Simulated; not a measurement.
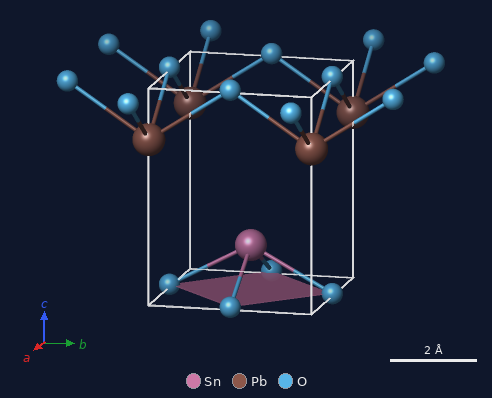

Figure: polyhedral view slightly off an axis. One conventional unit cell is framed, with atoms on its boundary repeated. Some atoms of the next cells are drawn as well.

SnPbO$_{2}$, space group P4mm (No. 99), a = 3.945 Å, b = 3.945 Å, c = 5.233 Å, α = 90.00°, β = 90.00°, γ = 90.00°. The model was built from a structure type filled with these elements by a generator (whether the compound takes this form wasn't checked). Earlier steps of the study may have refined or changed the cell and positions. It was run through an electronic-structure code as a DFT input.

This one geometry was computed with an electronic-structure code (DFT, plane waves, PAW) at three levels of theory: r2SCAN, HSE06 and PBE.

**Which level gives the highest pressure at this volume, and what does that say about its equilibrium volume?**

Highest: PBE (0.0 GPa), which points to the largest equilibrium volume. Lowest, with the smallest volume: r2SCAN (-3.4 GPa) and HSE06 (-3.8 GPa). Levels within 0.5 GPa of each other can't be told apart.

**How does the band gap change with the level of theory?**

PBE: a gap of 1.07 eV, indirect; r2SCAN: a gap of 1.33 eV, indirect; HSE06: a gap of 1.67 eV, indirect.

**Collect the results in a table.**

| level | cutoff (eV) | k-mesh of the run's cell | gap (eV) | pressure (GPa) |
| --- | --- | --- | --- | --- |
| r2SCAN | 500 | 8×8×6 | 1.33 | -3.4 |
| HSE06 | 420 | 6×6×4 | 1.67 | -3.8 |
| PBE | 420 | 8×8×6 | 1.07 | 0.0 |

Gaps are taken on the k-mesh, the band path or extra points of each run.

Wall time of the runs with 4 atoms in the input: PBE single point, 89 s; r2SCAN single point, 2.1 min; HSE06 single point, 22 min. They ran on one thread of Intel Xeon at 2.7 GHz. Launch command: `dft run input.yaml --threads 1 --pin off --max-ram 2560MiB --backend cpu --events-out ev --progress --plain --runs-dir out`. Each time covers all that its run computed. The hosts were shared, so the times are rough. The program was a development build.
